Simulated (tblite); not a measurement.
# C3H6F4OSi: the cost of one run

Programs: tblite 0.8.0 and PySCF 2.14.0, with density-fitted response routines of our own. Each step states its level of theory. These are calculated values for one molecule in the gas phase, unless marked as measured. Atoms are numbered from 0 throughout.

### Step 1. The starting structure

15 atoms, charge 0, multiplicity 1; geometry from: force field or distance geometry start.

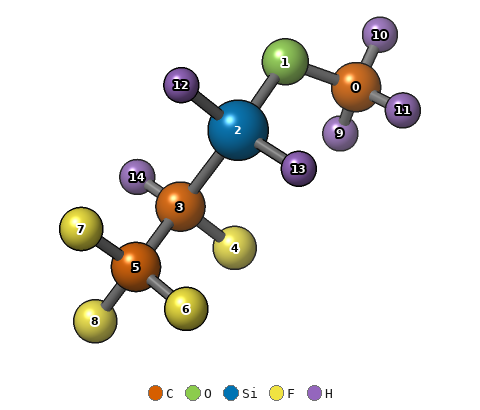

As it starts; carbon orange, oxygen green, silicon blue, fluorine yellow, hydrogen purple, atoms numbered; sticks join atoms by distance.

### Step 2. Relaxing the molecule with GFN2-xTB

Job settings and geometry (Å):

```
{"job": {"kind": "relax", "xc": "GFN2-xTB", "basis": "xTB"}, "charge": 0, "multiplicity": 1}
C      2.603500     0.119900     0.297200
O      1.655200     1.096100    -0.163600
Si     0.072500     0.930700     0.316800
C     -0.828400    -0.455100    -0.513400
F     -0.178500    -1.632700    -0.196000
C     -2.283100    -0.559300    -0.087600
F     -2.424500    -0.758800     1.238400
F     -2.959900     0.566600    -0.403000
F     -2.887700    -1.588400    -0.720200
H      2.353800    -0.872600    -0.092000
H      3.580900     0.403800    -0.077700
H      2.640100     0.092600     1.394300
H     -0.616000     2.218400     0.006200
H      0.047600     0.788500     1.787900
H     -0.779900    -0.341700    -1.590300
```

Started as:

```console
$ OMP_NUM_THREADS=1 python probes_run.py task.json out
```

This one command runs all jobs of the session in turn.

Q: Estimate the wall time of this first job on 1 thread of Arm Neoverse N1, shared host.

About 1.1 s.
